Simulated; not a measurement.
**Single-point calculation, with input and output: CuO**

CuO (Cm, 2 atoms in the cell), set up with DFT, PBE, all-electron PAW with datasets made for the crystal, scalar-relativistic.

It belongs to a series of runs on one base structure; here: atom 2 (O) moved by [0.035355, 0.035355, 0.0] Å, crystal datasets.

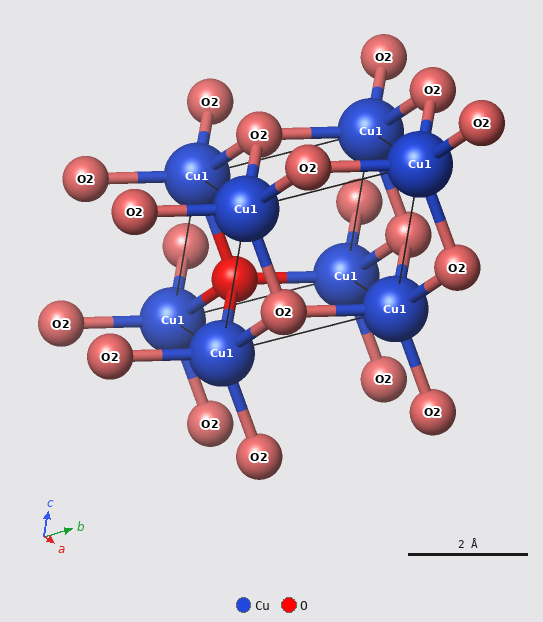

**Figure 1.** The structure as given in the input (ball-and-stick view of the cell of the calculation, seen slightly off an axis; neighbours outside the cell are drawn fainter; atoms are numbered from 1 in the order of the input). Near neighbours in the crystal (not all of them lie inside the picture): Cu has 4 O at 1.92 to 2.00 Å; O has 4 Cu at 1.92 to 2.00 Å.

Input file
```yaml
crystal:
  lattice:
    - [0.0, 2.2618016073, 2.2618016073]
    - [2.2618016073, 0.0, 2.2618016073]
    - [2.2618016073, 2.2618016073, 0.0]
  atoms:
    - { symbol: Cu, position: [0.0, 0.0, 0.0] }
    - { symbol: O, position: [0.25, 0.25, 0.2656313444] }
kpoints:
  mp_grid: { grid: [16, 16, 16] }
scf:
  occupations: { method: fermi_dirac, width: 0.05 }
hamiltonian:
  xc: pbe
  pseudopotentials: { kind: all_electron, datasets: crystal }
output:
  forces: true
  stress: true
  eigenvalues: true
  efg: { contact_densities: true }
```

Launch command:
```bash
dft run input.yaml --threads 1 --pin off --max-ram 2048MiB --backend cpu --events-out ev --progress --plain --runs-dir out
```

Output
```
hamiltonian.pseudopotentials.datasets: crystal makes datasets for this crystal and solves the spheres of its atoms anew in each pass: cutoff 500.0 eV, the density's 2000.0 eV; recipe 968546622fe8.33, for an error of 0.50 meV an atom under PBE, 1.0 meV for the cell; an energy difference from a run of another recipe may be off by several times the error for the cell, under r2SCAN by more, where some 0.1 meV an atom stays at smaller errors; O in spheres of 0.878 Å, 6 of its electrons in bands; Cu in spheres of 1.037 Å, 11 of its electrons in bands, 8 on its site; only band paths and densities of states list, in semicore columns, the levels of the semicore shells that are solved separately: 3s of Cu, 3p of Cu
Engine: dft, aarch64-unknown-linux-gnu
Pseudopotentials: kind: all_electron
Pseudopotential: Cu, paw, valence charge 19, recommended cutoff 500 eV (normal), crystal/all_electron/pbe/scalar/gaussian/Cu, Koelling and Harmon's equation, gaussian nucleus
Pseudopotential: O, paw, valence charge 6, recommended cutoff 500 eV (normal), crystal/all_electron/pbe/scalar/gaussian/O, Koelling and Harmon's equation, gaussian nucleus
Functional definition: PBE
  parameter kappa = 0.804
  parameter beta = 0.06672455060314922
  exchange = pbe_x(kappa = kappa, mu = beta*pi^2/3)
  correlation = pbe_c(beta = beta)
Error: memory limit exceeded: the `scf loop` phase needs 2.68 GiB against the run's memory maximum of 2.00 GiB; largest carriers: site augmentations 1.79 GiB, ion tables 0.42 GiB, unmodelled-tail allowance 0.28 GiB, wavefunctions 0.12 GiB, plane-wave basis 0.04 GiB; this run sums exchange and correlation above basis.xc_grid: 1 (its plan line states the level, which a resume's fixed deck keeps): xc box scratch, where this phase holds it, is freed by typing basis.xc_grid: 1 where that is served, the dense box, on which forces and the stress change with where the atoms sit on the grid; above 1 it holds sets of fields, each of the dense FFT grid's size, one where xc_sum_sets_ram_shed is told, and more where that grid is small for the threads, which a lower --threads can ease, or where more sets divide its points along the first axis more evenly among the threads; basis.xc_grid: 2 can take less where it holds more than four sets; beside a kernel that the sum folds it holds no such fields, which stand under nonlocal-correlation fold; on files that bring a core charge a lower level frees more under converged xc re-evaluation or converged xc re-evaluation excess, where this phase holds it, and far more under ion tables or, behind the SCF, source scf tables, which hold that charge on the exchange–correlation grid, the cube of the level in points for each point of the dense grid (where the key is left out runs that use forces, runs that use the stress, dielectric runs by a finite field, finite-displacement phonons, runs of phonons.displacement_patterns under a GGA or a meta-GGA, phonons by method: dfpt, dielectric runs by the response, runs on support functions, runs on PAW files under a meta-GGA or a hybrid on one, runs at kind: all_electron or under a hybrid on a GGA, runs under a text's formulas of a gradient, and runs on PAW files that evaluate rPW86 or Becke's exchange or LYP's correlation can take a finer level, which can go by the root key accuracy; a number is taken as typed; a frozen pass over a finer state takes that state's level too); a lower level also moves a phonon response's frequencies, a U that a linear-response series measures and a field's Born charges, by the response (dielectric, § Limitations, in the input reference) or by a finite field; with basis.ecutrho_ratio left out a phonons.method: dfpt run under a GGA can take a denser grid at level 1, and more memory; under checkpoint.post_process_only, output.atomic_orbital_hamiltonian's pass stands at its saved state's level: that level is lowered only in the run that saves the state, and a lower --threads takes less chiefly on a dense grid that is small for the threads; wavefunction blocks cannot be spilled: a run that solves its atoms' spheres anew in each pass reads every wavefunction block at once
with nothing else changed it takes a maximum of at least 2.68 GiB, with nothing to spare, and 2.95 GiB leaves up to a tenth: --max-ram 2.95GiB where that set the maximum, else more of the term that did, and with no share typed, where 2.95 GiB is over 0.88 of the host's memory or its container's limit, a share of 0.88 or more that holds the maximum too (--max-ram-frac F), where one does; The budget is ten elevenths of this run's memory maximum, which was set by `override`, `--max-ram`. Only more of that lifts it, as far as the next of its terms, where there is one: `probe`, the memory found free on the host or within its container's limit (plus what this process already holds); `hard-limit-fraction`, `--max-ram-frac`'s share of the host's memory or its container's limit, at most the whole. Or run on fewer --threads (every phase holds memory for each worker), or reduce the deck (k-points, bands, cutoff, basis.xc_grid; a resume cannot: its deck is fixed); --dry-run prints the memory plan (there is none under scf.eigensolver.kind: dense, nor of a phonons: deck that is refused for the q-mesh of its integrals; under relax.cell it leaves out what runs after the relaxation; the manual's page Python interface lists what else it leaves out, under The engine at run.memory_plan())
```

What the run reported

```json
{"quantity": "outcome", "value": "refused by the program"}
{"quantity": "space group (tolerance 0.01 Å)", "value": "Cm (8)"}
{"quantity": "hardware", "value": "1 thread of Arm Neoverse V2, 24 GiB of memory available, shared host"}
```

What went wrong

The program refused the input: “memory limit exceeded: the `scf loop` phase needs 2.68 GiB against the run's memory maximum of 2.00 GiB; largest carriers: site augmentations 1.79 GiB, ion tables 0.42 GiB, unmodelled-tail allowance 0.28 GiB, wavefunctions 0.12 GiB, plane-wave basis 0.04 GiB …”

Run time: the run behind this (2 atoms in its input) lasted 0.72 s of wall time on one thread of Arm Neoverse V2. The machine was shared, so the time is rough. The program was a development build.
